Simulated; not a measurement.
# K on Ag(111): change of the work function, part 2 of 3

Wanted: Δφ(θ) for K/Ag(111), starting from the fcc site.

Plane-wave DFT, PBE, built-in PAW.

So far, work function, upper face (eV): step 2 (the clean slab) 4.47.

## 3. The covered slab, k-mesh 4×4×1, coverage 0.111 ML

System of this step: KAg36 (K/Ag(111)). The cell holds 37 atoms: 36 Ag and 1 K. Its edges and angles: a = 8.676 Å, b = 8.676 Å, c = 28.333 Å, α = 90.0°, β = 90.0°, γ = 60.0°. Vacuum lies along c.

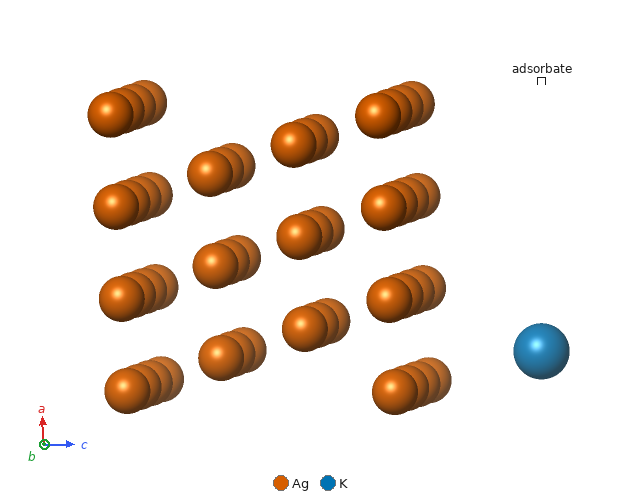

The cell of this step (silver orange, potassium blue). Some periodic images of atoms are drawn too.

The clean slab as it ended is repeated in the plane and the adsorbate is set on one face; the cell's size fixes the coverage, and the k-mesh shrinks with it to keep the sampling density about even. Adsorbate and upper layers relax, since the dipole depends on the height.

The input, input.yaml:

```yaml
crystal:
  lattice:
    - [8.6762002052, 1.0e-10, 0.0]
    - [4.3381001025, 7.5138097861, 0.0]
    - [0.0, 0.0, 28.3329768536]
  atoms:
    - { symbol: Ag, position: [0.0, 0.0, 0.3176510554] }
    - { symbol: Ag, position: [0.1111111111, 0.1111111111, 0.4009943135] }
    - { symbol: Ag, position: [0.2222222222, 0.2222222222, 0.4853017421] }
    - { symbol: Ag, position: [0.0, 0.0, 0.5704039269] }
    - { symbol: Ag, position: [0.0, 0.3333333333, 0.3176510554] }
    - { symbol: Ag, position: [0.1111111111, 0.4444444444, 0.4009943135] }
    - { symbol: Ag, position: [0.2222222222, 0.5555555556, 0.4853017421] }
    - { symbol: Ag, position: [0.0, 0.3333333333, 0.5704039269] }
    - { symbol: Ag, position: [0.0, 0.6666666667, 0.3176510554] }
    - { symbol: Ag, position: [0.1111111111, 0.7777777778, 0.4009943135] }
    - { symbol: Ag, position: [0.2222222222, 0.8888888889, 0.4853017421] }
    - { symbol: Ag, position: [0.0, 0.6666666667, 0.5704039269] }
    - { symbol: Ag, position: [0.3333333333, 0.0, 0.3176510554] }
    - { symbol: Ag, position: [0.4444444444, 0.1111111111, 0.4009943135] }
    - { symbol: Ag, position: [0.5555555556, 0.2222222222, 0.4853017421] }
    - { symbol: Ag, position: [0.3333333333, 0.0, 0.5704039269] }
    - { symbol: Ag, position: [0.3333333333, 0.3333333333, 0.3176510554] }
    - { symbol: Ag, position: [0.4444444444, 0.4444444444, 0.4009943135] }
    - { symbol: Ag, position: [0.5555555556, 0.5555555556, 0.4853017421] }
    - { symbol: Ag, position: [0.3333333333, 0.3333333333, 0.5704039269] }
    - { symbol: Ag, position: [0.3333333333, 0.6666666667, 0.3176510554] }
    - { symbol: Ag, position: [0.4444444444, 0.7777777778, 0.4009943135] }
    - { symbol: Ag, position: [0.5555555556, 0.8888888889, 0.4853017421] }
    - { symbol: Ag, position: [0.3333333333, 0.6666666667, 0.5704039269] }
    - { symbol: Ag, position: [0.6666666667, 0.0, 0.3176510554] }
    - { symbol: Ag, position: [0.7777777778, 0.1111111111, 0.4009943135] }
    - { symbol: Ag, position: [0.8888888889, 0.2222222222, 0.4853017421] }
    - { symbol: Ag, position: [0.6666666667, 0.0, 0.5704039269] }
    - { symbol: Ag, position: [0.6666666667, 0.3333333333, 0.3176510554] }
    - { symbol: Ag, position: [0.7777777778, 0.4444444444, 0.4009943135] }
    - { symbol: Ag, position: [0.8888888889, 0.5555555556, 0.4853017421] }
    - { symbol: Ag, position: [0.6666666667, 0.3333333333, 0.5704039269] }
    - { symbol: Ag, position: [0.6666666667, 0.6666666667, 0.3176510554] }
    - { symbol: Ag, position: [0.7777777778, 0.7777777778, 0.4009943135] }
    - { symbol: Ag, position: [0.8888888889, 0.8888888889, 0.4853017421] }
    - { symbol: Ag, position: [0.6666666667, 0.6666666667, 0.5704039269] }
    - { symbol: K, position: [0.1111111111, 0.1111111111, 0.6823489446] }
kpoints:
  mp_grid: { grid: [4, 4, 1] }
hamiltonian:
  xc: pbe
scf:
  occupations: { method: fermi_dirac, width: 0.1 }
  convergence: { dr2_threshold: 1.0e-08 }
efield:
  axis: 3
  dipole_correction: true
  ramp_position: 0.97
  ramp_width: 0.06
relax:
  f_tol: 0.02
  max_steps: 60
  constraints:
    - { sites: [0, 1, 4, 5, 8, 9, 12, 13, 16, 17, 20, 21, 24, 25, 28, 29, 32, 33] }
output:
  write_potential: true
  write_density: true
  volumetric_format: npy
```

The run is started by

```
$ dft run input.yaml --threads 4 --pin off --max-ram 16384MiB --backend cpu --events-out ev --progress --plain --runs-dir out
```

Numbers of over 12 decimals in the logs are rounded to 6 here.

Output:

```text
[...]
Crystal: 37 atoms, lattice volume = 1847.064 Å³
Basis set: ecut = 420 eV, 36173 PW (Γ), exchange–correlation on 120×120×384 points (8 copies of the dense FFT grid, shifted against one another)
Bands: 416, of which v1, the nominal top of the filled ones, is band 347 counted from 1 (346 counted from 0)
Symmetry: 6 space group operations
[...]
k-points: 4 of 16 (time reversal used)
[...]
SCF iter   1: F=—  HF=-274792.462107 eV  |F-HF|=—  |Δ(HF+E_count)|=         —  Δρ=1.54e-3  dr2=1.40e0  ethr=1.77e-3  p=1.079 e·Å  D=1.06e-1 V/Å  ΔV_dip=-2.99 eV  dr2_dipole=7.31e-1  V_vac-E_F(+/−)=1.46/4.45 eV  ⟨swp⟩=6.2  Hψ=6440  notcnv=0  defer=130
[...]
SCF iter  10: F=-274792.438116 eV  HF=-274792.438116 eV  |F-HF|=1.11e-9  |Δ(HF+E_count)|=   6.81e-9  Δρ=2.88e-7  dr2=3.57e-9  ethr=1.44e-12  p=0.997 e·Å  D=9.76e-2 V/Å  ΔV_dip=-2.77 eV  dr2_dipole=1.48e-11  V_vac-E_F(+/−)=1.60/4.37 eV  ⟨swp⟩=8.0  Hψ=9561  notcnv=0
SCF 1 converged in 10 iterations: F = -274792.438116 eV  dr2 = 3.57e-9
[...]
relax step   1: F+E_penalty+E_count = -274792.43811645 eV  Δ(F+E_penalty+E_count) = +0.000e0 eV  max|allowed force component| = 4.683e-1 eV/Å  Δτ_max = 0.0000 Å  (10 SCF iters, accepted)
[...]
SCF iter   9: F=-274792.484610 eV  HF=-274792.484610 eV  |F-HF|=1.86e-9  |Δ(HF+E_count)|=   7.86e-9  Δρ=3.29e-7  dr2=2.01e-9  ethr=1.44e-12  p=0.972 e·Å  D=9.52e-2 V/Å  ΔV_dip=-2.70 eV  dr2_dipole=2.25e-16  V_vac-E_F(+/−)=1.67/4.36 eV  ⟨swp⟩=8.0  Hψ=9704  notcnv=0
SCF 2 converged in 9 iterations: F = -274792.484610 eV  dr2 = 2.01e-9
[...]
relax step   2: F+E_penalty+E_count = -274792.48461044 eV  Δ(F+E_penalty+E_count) = -4.649e-2 eV  max|allowed force component| = 3.838e-1 eV/Å  Δτ_max = 0.1226 Å  (9 SCF iters, accepted)
SCF iter   1: F=—  HF=-274792.526874 eV  |F-HF|=—  |Δ(HF+E_count)|=         —  Δρ=6.44e-4  dr2=1.66e-2  ethr=3.14e-5  p=0.972 e·Å  D=9.52e-2 V/Å  ΔV_dip=-2.70 eV  dr2_dipole=5.72e-3  V_vac-E_F(+/−)=1.67/4.37 eV  ⟨swp⟩=8.5  Hψ=4889  notcnv=0  defer=71
[...]
SCF iter   9: F=-274792.532163 eV  HF=-274792.532163 eV  |F-HF|=1.80e-9  |Δ(HF+E_count)|=   2.31e-8  Δρ=3.86e-7  dr2=5.68e-9  ethr=1.44e-12  p=0.910 e·Å  D=8.92e-2 V/Å  ΔV_dip=-2.53 eV  dr2_dipole=6.56e-10  V_vac-E_F(+/−)=1.83/4.36 eV  ⟨swp⟩=8.2  Hψ=9608  notcnv=0
SCF 3 converged in 9 iterations: F = -274792.532163 eV  dr2 = 5.68e-9
relax step   3: F+E_penalty+E_count = -274792.53216288 eV  Δ(F+E_penalty+E_count) = -4.755e-2 eV  max|allowed force component| = 4.827e-2 eV/Å  Δτ_max = 0.1963 Å  (9 SCF iters, accepted)
[...]
relax step   4: F+E_penalty+E_count = -274792.53387596 eV  Δ(F+E_penalty+E_count) = -1.713e-3 eV  max|allowed force component| = 2.362e-2 eV/Å  Δτ_max = 0.0615 Å  (8 SCF iters, accepted)
SCF iter   1: F=—  HF=-274792.532737 eV  |F-HF|=—  |Δ(HF+E_count)|=         —  Δρ=1.56e-4  dr2=4.46e-4  ethr=5.47e-7  p=0.894 e·Å  D=8.76e-2 V/Å  ΔV_dip=-2.48 eV  dr2_dipole=1.74e-5  V_vac-E_F(+/−)=1.88/4.36 eV  ⟨swp⟩=6.2  Hψ=4453  notcnv=0  defer=99
[...]
SCF iter   7: F=-274792.534349 eV  HF=-274792.534349 eV  |F-HF|=1.98e-9  |Δ(HF+E_count)|=   1.23e-8  Δρ=3.16e-7  dr2=4.10e-9  ethr=1.44e-12  p=0.898 e·Å  D=8.80e-2 V/Å  ΔV_dip=-2.49 eV  dr2_dipole=9.80e-10  V_vac-E_F(+/−)=1.87/4.36 eV  ⟨swp⟩=6.0  Hψ=9806  notcnv=0
SCF 5 converged in 7 iterations: F = -274792.534349 eV  dr2 = 4.10e-9
relax step   5: F+E_penalty+E_count = -274792.53434915 eV  Δ(F+E_penalty+E_count) = -4.732e-4 eV  max|allowed force component| = 1.931e-3 eV/Å  Δτ_max = 0.0166 Å  (7 SCF iters, accepted)
NSCF: frozen V_eff on 4 k-points
[...]
WARN: The output density's exchange-correlation potential varies sharply where the density is thin. Do not read a vacuum level from v_tot or v_xc, or from such a field of the output density. On a cell that repeats whose density bears no net charge and no dipole along the vacuum's axis use v_es (v_loc + v_h of the components); under efield.dipole_correction with no amplitude use v_es + v_field, which holds any externa [...]
SCF converged after 7 iterations
Free energy (F): -274792.534349 eV
[...]
Internal energy: -274792.171924 eV  (E = F + TS)
E sigma→0 (E₀):  -274792.353136 eV
Entropy (-TS):   -0.362426 eV (-9.795 meV/atom)
Fermi energy:    3.906752 eV
Dipole field:    D = 0.087938 V/Å  (p = 0.897632 e·Å, saw-weighted, corrected)
Work function:   Φ+ = 1.8684 eV   Φ− = 4.3599 eV
[...]
--- Forces (eV/Å), atoms counted from 1 ---
  atom   1  Ag     0.00153443     0.00088590    -0.12345901
  atom   2  Ag     0.00000000    -0.00000000     0.08248995
  atom   3  Ag    -0.00024674    -0.00014246     0.00028145
  atom   4  Ag     0.00007594     0.00004385     0.00020795
  atom   5  Ag     0.00000000    -0.00177181    -0.12345901
  atom   6  Ag     0.01409949     0.01917221     0.12311930
  atom   7  Ag    -0.00030311     0.00017500     0.00045213
  atom   8  Ag     0.00000000    -0.00008769     0.00020795
  atom   9  Ag     0.00002765    -0.00001596    -0.12342283
  atom  10  Ag    -0.00955387    -0.02179662     0.12311930
  atom  11  Ag    -0.00000000     0.00028492     0.00028145
  atom  12  Ag    -0.00095930     0.00055385     0.00015974
  atom  13  Ag    -0.00153443     0.00088590    -0.12345901
  atom  14  Ag     0.02365337     0.00262441     0.12311930
  atom  15  Ag     0.00000000    -0.00035000     0.00045213
  atom  16  Ag    -0.00007594     0.00004385     0.00020795
  atom  17  Ag    -0.00064983    -0.00037518    -0.11937800
  atom  18  Ag     0.00000000     0.00000000     0.17405434
  atom  19  Ag     0.00030311     0.00017500     0.00045213
  atom  20  Ag    -0.00031050    -0.00017927    -0.00016468
  atom  21  Ag    -0.00000000     0.00075036    -0.11937800
  atom  22  Ag     0.00955387    -0.02179662     0.12311930
  atom  23  Ag     0.00053985    -0.00031168    -0.00016569
  atom  24  Ag    -0.00000000     0.00035853    -0.00016468
  atom  25  Ag    -0.00000000     0.00003193    -0.12342283
  atom  26  Ag    -0.02365337     0.00262441     0.12311930
  atom  27  Ag     0.00024674    -0.00014246     0.00028145
  atom  28  Ag     0.00000000    -0.00110770     0.00015974
  atom  29  Ag     0.00064983    -0.00037518    -0.11937800
  atom  30  Ag    -0.01409949     0.01917221     0.12311930
  atom  31  Ag    -0.00000000     0.00062337    -0.00016569
  atom  32  Ag     0.00031050    -0.00017927    -0.00016468
  atom  33  Ag    -0.00002765    -0.00001596    -0.12342283
  atom  34  Ag     0.00000000     0.00000000     0.09933046
  atom  35  Ag    -0.00053985    -0.00031168    -0.00016569
  atom  36  Ag     0.00095930     0.00055385     0.00015974
  atom  37  K      0.00000000    -0.00000000     0.00193051
  max |Σ_I F_I| component: 5.42e-5 eV/Å
--- Band table (eV) ---
  k-point 0: bands = [... 343 lower, 2.5480, 3.2927, 3.2927, 3.2977, 3.3535, 3.3535, 3.3684, 3.7945, ... 65 higher]
  k-point 1: bands = [... 343 lower, 2.8325, 2.9458, 2.9678, 3.2509, 4.1394, 4.2045, 4.2191, 4.4241, ... 65 higher]
  k-point 2: bands = [... 343 lower, 3.5894, 3.5907, 3.5923, 3.9647, 4.2775, 4.2792, 4.2928, 4.2942, ... 65 higher]
  k-point 3: bands = [... 343 lower, 3.7608, 3.7693, 4.0353, 4.0566, 4.0904, 4.1449, 4.2660, 4.4133, ... 65 higher]
--- Relaxed structure (5 steps of the walk, 5 accepted, 0 SCFs on fresh bases) ---
  F+E_penalty+E_count = -274792.53434915 eV   max|allowed force component| = 1.931e-3 eV/Å
  atoms:
[...]
- { symbol: Ag, position: [0.111111, 0.111111, 0.400994] }
    - { symbol: Ag, position: [0.222606, 0.222606, 0.484648] }
    - { symbol: Ag, position: [-0.000751016, -0.000751016, 0.568805] }
    - { symbol: Ag, position: [1.1111112030448567e-11, 0.333333, 0.3176510554] }
    - { symbol: Ag, position: [0.111111, 0.444444, 0.400994] }
    - { symbol: Ag, position: [0.222472, 0.555431, 0.485910] }
    - { symbol: Ag, position: [-0.000751016, 0.334835, 0.568805] }
    - { symbol: Ag, position: [-2.2222168549745902e-11, 0.666667, 0.3176510554] }
    - { symbol: Ag, position: [0.111111, 0.777778, 0.400994] }
    - { symbol: Ag, position: [0.222606, 0.888121, 0.484648] }
    - { symbol: Ag, position: [1.4423666620300146e-5, 0.666659, 0.571338] }
    - { symbol: Ag, position: [0.333333, 1.1111113280699722e-11, 0.3176510554] }
    - { symbol: Ag, position: [0.444444, 0.111111, 0.400994] }
    - { symbol: Ag, position: [0.555431, 0.222472, 0.485910] }
    - { symbol: Ag, position: [0.334835, -0.000751016, 0.568805] }
    - { symbol: Ag, position: [0.333333, 0.333333, 0.3176510554] }
    - { symbol: Ag, position: [0.444444, 0.444444, 0.400994] }
    - { symbol: Ag, position: [0.555431, 0.555431, 0.485910] }
    - { symbol: Ag, position: [0.332895, 0.332895, 0.571689] }
    - { symbol: Ag, position: [0.333333, 0.666667, 0.3176510554] }
    - { symbol: Ag, position: [0.444444, 0.777778, 0.400994] }
    - { symbol: Ag, position: [0.556445, 0.888444, 0.485104] }
    - { symbol: Ag, position: [0.332895, 0.667544, 0.571689] }
    - { symbol: Ag, position: [0.666667, -2.2222204306928902e-11, 0.3176510554] }
    - { symbol: Ag, position: [0.777778, 0.111111, 0.400994] }
    - { symbol: Ag, position: [0.888121, 0.222606, 0.484648] }
    - { symbol: Ag, position: [0.666659, 1.4423666620294898e-5, 0.571338] }
    - { symbol: Ag, position: [0.666667, 0.333333, 0.3176510554] }
    - { symbol: Ag, position: [0.777778, 0.444444, 0.400994] }
    - { symbol: Ag, position: [0.888444, 0.556445, 0.485104] }
    - { symbol: Ag, position: [0.667544, 0.332895, 0.571689] }
    - { symbol: Ag, position: [0.666667, 0.666667, 0.3176510554] }
    - { symbol: Ag, position: [0.777778, 0.777778, 0.400994] }
    - { symbol: Ag, position: [0.888444, 0.888444, 0.485104] }
    - { symbol: Ag, position: [0.666659, 0.666659, 0.571338] }
    - { symbol: K, position: [0.111111, 0.111111, 0.669508] }
```

Elapsed: 15 min, on 4 threads of Arm Neoverse V1, shared host; peak memory 12 GiB; 45 min of CPU time.

Relaxation path:

| step | energy less that of the first step (eV) | largest force component (eV/Å) |
| --- | --- | --- |
| 1 | 0.0000 | 0.4683 |
| 2 | -0.0465 | 0.3837 |
| 3 | -0.0940 | 0.0483 |
| 4 | -0.0958 | 0.0236 |
| 5 | -0.0962 | 0.0019 |

The run keeps the 6 symmetry operations that it works with, so distortions that break them were not tested.

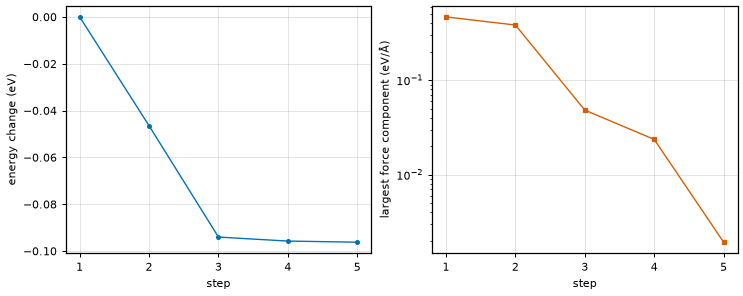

Energy and largest force along the relaxation.

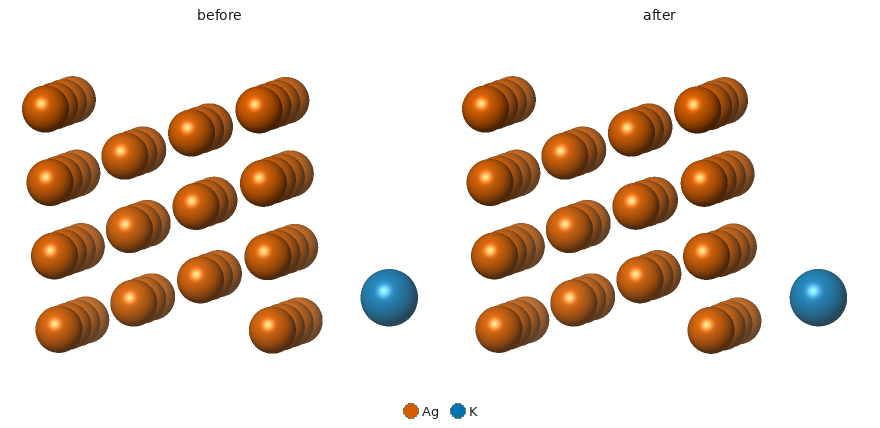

The structure before and after the relaxation, drawn at the same scale.

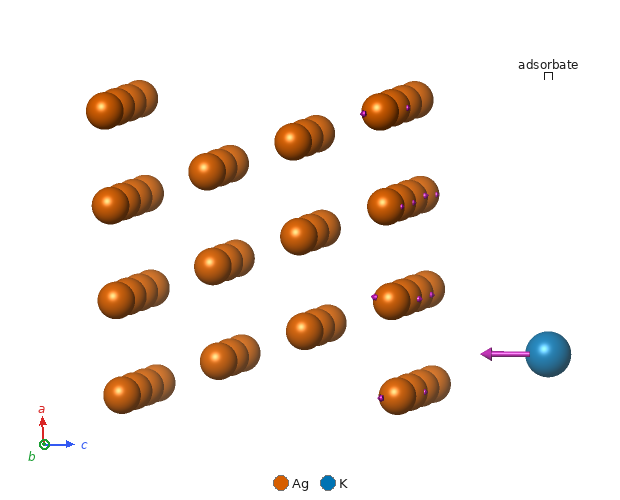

Displacements in the relaxation, exaggerated; the longest in the cell stands for 0.36 Å. Some periodic images of atoms are drawn too.

The atoms that moved most (Å):

| atom | dx | dy | dz | length |
| --- | --- | --- | --- | --- |
| K37 | 0.000 | 0.000 | -0.364 | 0.364 |
| Ag4 | -0.010 | -0.006 | -0.045 | 0.047 |
| Ag16 | 0.010 | -0.006 | -0.045 | 0.047 |
| Ag8 | 0.000 | 0.011 | -0.045 | 0.047 |
| Ag20 | -0.006 | -0.003 | 0.036 | 0.037 |
| Ag24 | 0.000 | 0.007 | 0.036 | 0.037 |
| Ag32 | 0.006 | -0.003 | 0.036 | 0.037 |
| Ag28 | 0.000 | 0.000 | 0.026 | 0.026 |

The relaxed structure:

```
Ag K
1.0
     8.67620    0.00000    0.00000
     4.33810    7.51381    0.00000
     0.00000    0.00000   28.33298
Ag K
36 1
Direct
  0.00000 0.00000 0.31765
  0.11111 0.11111 0.40099
  0.22261 0.22261 0.48465
  0.99925 0.99925 0.56881
  0.00000 0.33333 0.31765
  0.11111 0.44444 0.40099
  0.22247 0.55543 0.48591
  0.99925 0.33484 0.56881
  0.00000 0.66667 0.31765
  0.11111 0.77778 0.40099
  0.22261 0.88812 0.48465
  0.00001 0.66666 0.57134
  0.33333 0.00000 0.31765
  0.44444 0.11111 0.40099
  0.55543 0.22247 0.48591
  0.33484 0.99925 0.56881
  0.33333 0.33333 0.31765
  0.44444 0.44444 0.40099
  0.55543 0.55543 0.48591
  0.33289 0.33289 0.57169
  0.33333 0.66667 0.31765
  0.44444 0.77778 0.40099
  0.55645 0.88844 0.48510
  0.33289 0.66754 0.57169
  0.66667 0.00000 0.31765
  0.77778 0.11111 0.40099
  0.88812 0.22261 0.48465
  0.66666 0.00001 0.57134
  0.66667 0.33333 0.31765
  0.77778 0.44444 0.40099
  0.88844 0.55645 0.48510
  0.66754 0.33289 0.57169
  0.66667 0.66667 0.31765
  0.77778 0.77778 0.40099
  0.88844 0.88844 0.48510
  0.66666 0.66666 0.57134
  0.11111 0.11111 0.66951
```

Numbers from this step:

* energy at zero smearing: -274792.3531 eV
* work function, upper face: 1.868 eV
* work function, lower face: 4.360 eV
* dipole along the normal: 0.8976 e·Å
* step between the vacuum levels: -2.492 eV

Running mean over 2.361 Å of the planar mean; the ramp of the sawtooth is left out. Electron's electrostatic potential energy less the Fermi level against z:

| z (Å) | electron's electrostatic potential energy less the Fermi level (eV) |
| --- | --- |
| 4 | 4.36 |
| 6 | 4.29 |
| 8 | -2.32 |
| 10 | -6.07 |
| 12 | -5.96 |
| 14 | -5.99 |
| 16 | -5.91 |
| 18 | 1.37 |
| 20 | 1.44 |
| 22 | 1.86 |
| 24 | 1.87 |

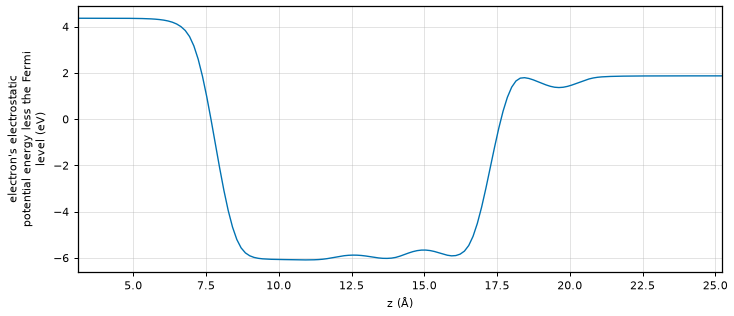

Electron's electrostatic potential energy less the Fermi level against z.

The relaxation took 5 steps and lowered the energy by 0.096 eV; the largest force on the free atoms ends at 0.0019 eV/Å.

The covered face has 1.87 eV, -2.60 eV against the clean one; the bare back face has moved by -0.09 eV, a measure of how thin the slab is.

[end of part 2 of 3]

[Logs are printed without paths, hosts, clocks, repeated set-up lines and the standing remarks that a program may print on its own settings, such as how far it seeks lower states.]

[Hosts, paths, dates, database ids (printed as entryN), source tags and the programs' standing remarks are cut or masked in the printed files.]

[Maps of the electrostatic potential energy from the program leave out the sawtooth potential of an applied field or a dipole correction, so their vacuum need not be flat; planar profiles and work functions include it.]
